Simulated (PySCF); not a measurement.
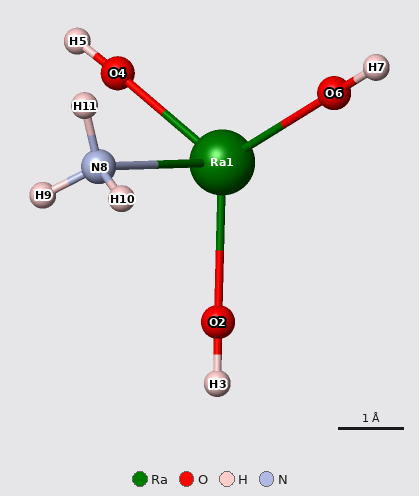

**Figure 1.** The structure as given in the input (ball-and-stick view, seen at a tilt; atoms are numbered from 1 in the order of the input). Sticks mark near contacts.

# RaNH$_{6}$O$_{3}$: a changed input and its effect

System: RaNH$_{6}$O$_{3}$ (Ra(OH)3(NH3)-), charge −1.
Method of run 1: RKS BLYP, Ra CRENBL with ECP78, O def2-SVP, H def2-SVP, N def2-SVP; non-relativistic Hamiltonian with a scalar-relativistic core potential; density fitting (PySCF 2.14.0).

Text and figures count atoms from 1; the logs count them from 0 in places.

**The input, run 1**
```python
mol = gto.M(atom='''
Ra     0.31136    -0.36256     0.40475
O      1.40219     1.62815     1.44510
H      1.83482     2.40586     1.80474
O     -1.77177    -1.29778     1.42423
H     -2.56147    -1.63803     1.85204
O      1.35703    -1.45573    -1.58533
H      1.75293    -1.84641    -2.36758
N     -1.37190     1.38108    -1.36138
H     -1.93728     2.01266    -0.79745
H     -0.82413     1.94488    -2.00805
H     -2.00538     0.80329    -1.91024''',
    basis={'Ra': 'CRENBL', 'O': 'def2-SVP', 'H': 'def2-SVP', 'N': 'def2-SVP'},
    ecp={'Ra': 'CRENBL'},
    charge=-1, spin=0)
mf = dft.RKS(mol, xc='BLYP')
mf.grids.atom_grid = (75, 302)  # f atoms: at least (60, 302), unpruned
mf = mf.density_fit()  # Ra AutoAux, O def2-universal-JKFIT, H def2-universal-JKFIT, N def2-universal-JKFIT
mf.conv_tol = 1e-08; mf.max_cycle = 55
mf.kernel(dm0)
```

The script is an equivalent of the set-up of the self-consistent field. The run itself was carried out by a driver, which started from the orbitals of the step before it where there was one and computed the further properties.

Launched with:
```bash
OMP_NUM_THREADS=2 python <driver script>
```

Hardware: 2 threads of Intel Xeon @ 2.50GHz (Skylake/Cascade Lake), 16 GiB of memory available, shared host.

**Output (run 1)**
```
init E= -307.911458524857
  HOMO = 0.0279758389631354  LUMO = 0.0840338752172585  gap/eV = 1.52542
cycle= 1 E= -307.915883738068  delta_E= -0.00443  |g|= 0.125  |ddm|= 0.966
  HOMO = -0.025482095727033  LUMO = 0.0786519202944547  gap/eV = 2.83363
cycle= 2 E= -307.885435509962  delta_E= 0.0304  |g|= 0.404  |ddm|= 0.707
  HOMO = 0.00293434205929385  LUMO = 0.0798573250328651  gap/eV = 2.09318
cycle= 3 E= -307.920113211745  delta_E= -0.0347  |g|= 0.0448  |ddm|= 0.395
  HOMO = 0.00840105342950297  LUMO = 0.0800878704461283  gap/eV = 1.95070
cycle= 4 E= -307.920662400367  delta_E= -0.000549  |g|= 0.0059  |ddm|= 0.0756
  HOMO = 0.00885551584557188  LUMO = 0.0802813594389242  gap/eV = 1.94360
cycle= 5 E= -307.920670095468  delta_E= -7.7e-06  |g|= 0.00121  |ddm|= 0.00742
  HOMO = 0.00887478339022293  LUMO = 0.0802958367749653  gap/eV = 1.94347
cycle= 6 E= -307.920670391893  delta_E= -2.96e-07  |g|= 0.000401  |ddm|= 0.00221
  HOMO = 0.00886203032149129  LUMO = 0.0802998502691707  gap/eV = 1.94392
cycle= 7 E= -307.920670409251  delta_E= -1.74e-08  |g|= 0.000299  |ddm|= 0.000686
  HOMO = 0.00885288253421342  LUMO = 0.0803025978090801  gap/eV = 1.94425
cycle= 8 E= -307.920670429151  delta_E= -1.99e-08  |g|= 1.57e-05  |ddm|= 0.000373
  HOMO = 0.00885361933916502  LUMO = 0.0803018100014299  gap/eV = 1.94420
cycle= 9 E= -307.920670429223  delta_E= -7.24e-11  |g|= 4.81e-06  |ddm|= 6.3e-05
  HOMO = 0.00885220415975189  LUMO = 0.0803016892780555  gap/eV = 1.94424
Extra cycle  E= -307.920670429189  delta_E= 3.37e-11  |g|= 1.32e-05  |ddm|= 2.07e-05
converged SCF energy = -307.920670429189
```

The input of run 2 differs as follows (lines with − go, lines with + come):
```diff
-mf = dft.RKS(mol, xc='BLYP')
-mf.grids.atom_grid = (75, 302)  # f atoms: at least (60, 302), unpruned
+mf = scf.RHF(mol)
```

Predict how the results change.

The total energies belong to different methods, so their difference says nothing on which is more stable or more accurate. The largest force goes from 0.763 to 1.356 eV/Å. The HOMO goes from 0.24 to −5.32 eV. The LUMO goes from 2.19 to 3.87 eV. The SCF takes 8 iterations against 9. On the same kind of shared host run 2 took about 0.39 times as long.

**Output (run 2)**
```
init E= -306.110235581171
  HOMO = -0.208600036256713  LUMO = 0.142183884528612  gap/eV = 9.54532
cycle= 1 E= -306.136887472932  delta_E= -0.0267  |g|= 0.066  |ddm|= 1.17
  HOMO = -0.193213739931463  LUMO = 0.142240488612849  gap/eV = 9.12817
cycle= 2 E= -306.138301034463  delta_E= -0.00141  |g|= 0.0229  |ddm|= 0.167
  HOMO = -0.197520275016817  LUMO = 0.142186567465878  gap/eV = 9.24389
cycle= 3 E= -306.138490945884  delta_E= -0.00019  |g|= 0.0129  |ddm|= 0.0424
  HOMO = -0.195128465742512  LUMO = 0.142177694069455  gap/eV = 9.17857
cycle= 4 E= -306.138538311088  delta_E= -4.74e-05  |g|= 0.00202  |ddm|= 0.0193
  HOMO = -0.195443127290798  LUMO = 0.14213533097902  gap/eV = 9.18598
cycle= 5 E= -306.138540961434  delta_E= -2.65e-06  |g|= 0.00101  |ddm|= 0.00544
  HOMO = -0.195447905330934  LUMO = 0.14212376147981  gap/eV = 9.18579
cycle= 6 E= -306.138541524636  delta_E= -5.63e-07  |g|= 0.000199  |ddm|= 0.00328
  HOMO = -0.195487694027657  LUMO = 0.142121263107638  gap/eV = 9.18681
cycle= 7 E= -306.138541546483  delta_E= -2.18e-08  |g|= 4.07e-05  |ddm|= 0.000623
  HOMO = -0.195493912353743  LUMO = 0.142120171772699  gap/eV = 9.18695
cycle= 8 E= -306.138541547572  delta_E= -1.09e-09  |g|= 9.83e-06  |ddm|= 9.37e-05
  HOMO = -0.195494827844531  LUMO = 0.142120048691196  gap/eV = 9.18697
Extra cycle  E= -306.138541547644  delta_E= -7.17e-11  |g|= 4.56e-06  |ddm|= 3.77e-05
converged SCF energy = -306.138541547644
```

**The two runs side by side**

| quantity | run 1 | run 2 |
| --- | --- | --- |
| outcome | converged | converged |
| total energy (hartree) | −307.920670 | −306.138542 |
| HOMO (eV) | 0.24 | −5.32 |
| LUMO (eV) | 2.19 | 3.87 |
| largest force (eV/Å) | 0.763 | 1.356 |
| SCF iterations | 9 | 8 |
| basis functions | 126 | 126 |
| wall time (shared host) | 14 s | 5.4 s |

For run 1: The highest filled orbital lies above zero: either the extra electron isn't bound at this level, or the self-interaction error of the functional lifts the level.
